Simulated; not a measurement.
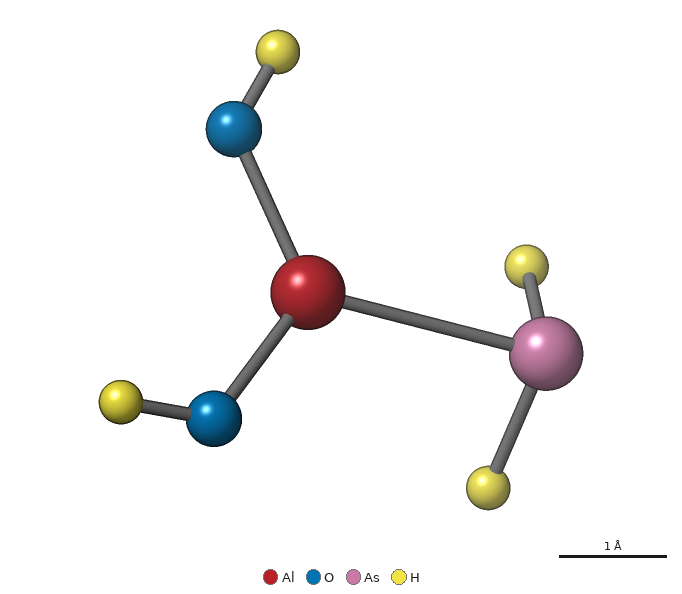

The picture shows a molecular structure as a ball-and-stick model.

What is the molecular formula?

AlAsH4O2, 8 atoms: 1 aluminium, 1 arsenic, 4 hydrogen and 2 oxygen.

How many atoms are distinct by symmetry?

8: 1 Al, 1 O, 1 O, 1 As, 1 H, 1 H, 1 H, 1 H.

What is the point group of this geometry?

C1.

The parts below concern this one geometry. Atoms keep their numbers from picture to picture. The geometry was computed by an optimisation with PBE0-D4/def2-TZVP.

### Shape

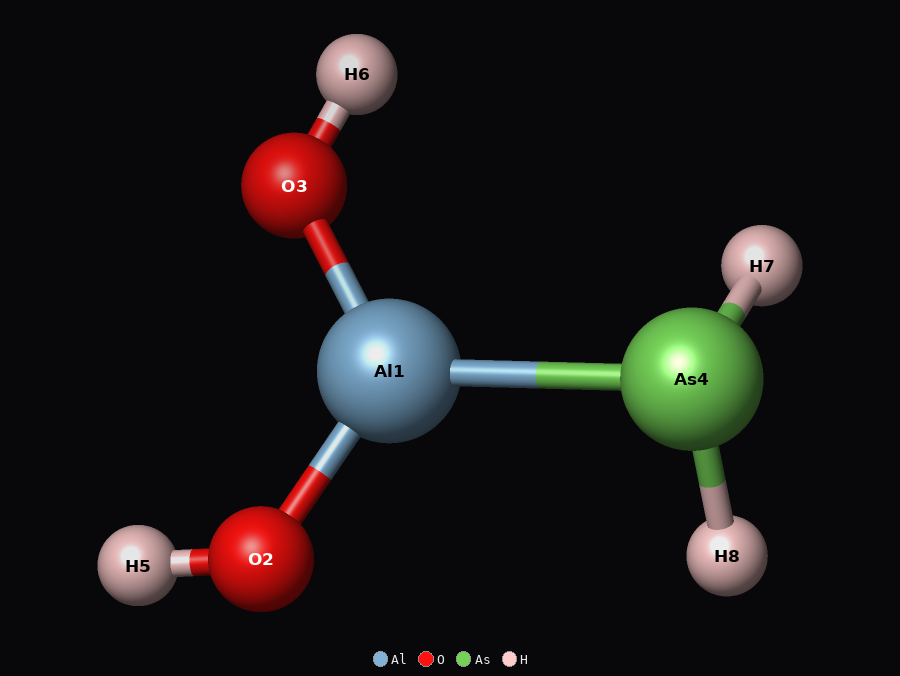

What is the geometry at O2?

O2 has 2 neighbours (Al1 at 1.69, H5 at 0.96 Å); the arrangement is bent.

Describe the coordination of atom 3.

O3 has 2 neighbours (Al1 at 1.70, H6 at 0.96 Å); the arrangement is bent.

How are the neighbours of atom 1 arranged?

Al1 has 3 neighbours (O2 at 1.69, O3 at 1.70, As4 at 2.42 Å); the arrangement is trigonal planar.

How are the neighbours of atom 4 arranged?

As4 has 3 neighbours (Al1 at 2.42, H7 at 1.52, H8 at 1.52 Å); the arrangement is trigonal pyramidal.

### Electronic properties

Method: RKS PBE0-D4/def2-TZVPP.

Estimate the HOMO energy (Kohn–Sham orbital).

−7.39 eV.

Estimate the dispersion correction.

−12.9 kJ/mol.

What is the HOMO–LUMO gap?

6.96 eV.

### Dipole moment

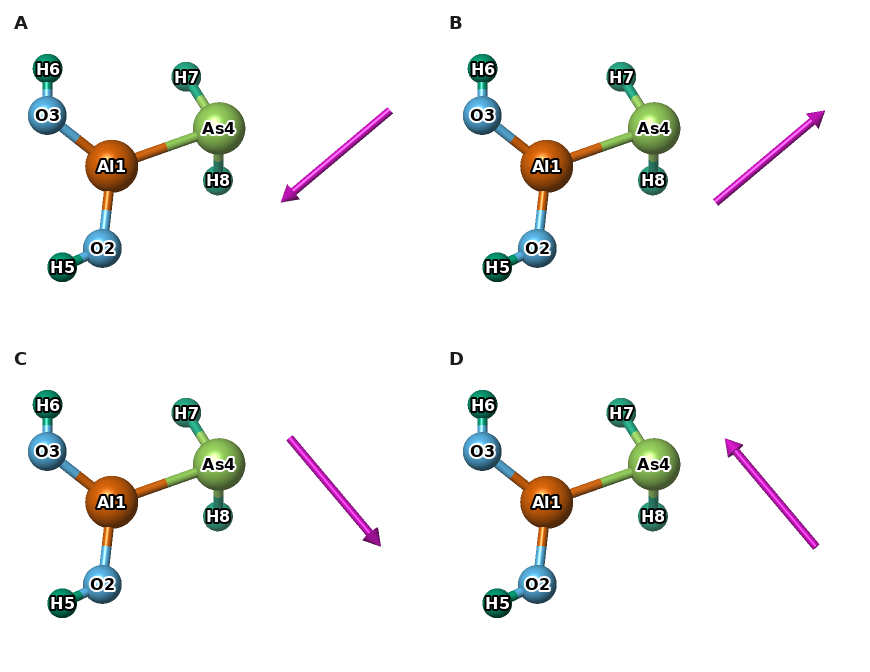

The same molecule four times, each with an arrow. Level of theory: RKS PBE0-D4/def2-TZVP.

Which arrow points along the dipole moment, from the negative to the positive end?

D. The dipole moment is 1.39 D; it points from the side of H8 to the side of H6 (the outermost atoms at the two ends).

### Vibrations

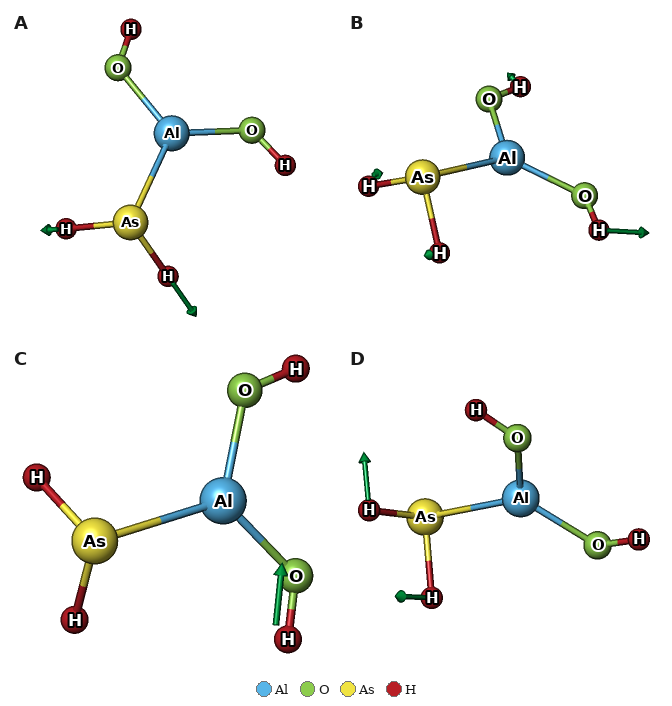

4 normal modes of one molecule or complex, as arrows. Harmonic vibrations computed with RKS PBE0-D4/def2-TZVP at a stationary point of the same level.

Match the panels to the wavenumbers 83 cm⁻¹, 619 cm⁻¹, 2199 cm⁻¹, 3970 cm⁻¹.

A: 2199 cm⁻¹, As–H stretching
B: 619 cm⁻¹, Al–O–H bending
C: 3970 cm⁻¹, O–H stretching
D: 83 cm⁻¹, a torsion or out-of-plane motion in which bond lengths and bond angles hardly change

Wall-clock times with 8 atoms in the input: PBE0-D4/def2-TZVPP, 2.9 s; PBE0-D4/def2-TZVP relaxation, 50 s; PBE0-D4/def2-TZVP vibrational analysis, 2 min. They ran on 8 threads of Intel Xeon at 2.5 GHz. Launch command: `dft run in.yaml --threads 8 --pin off --events-out ev --progress --plain --max-ram 19148MiB`. Each time covers all that its run computed. The hosts were shared with other jobs. The program was a development build.
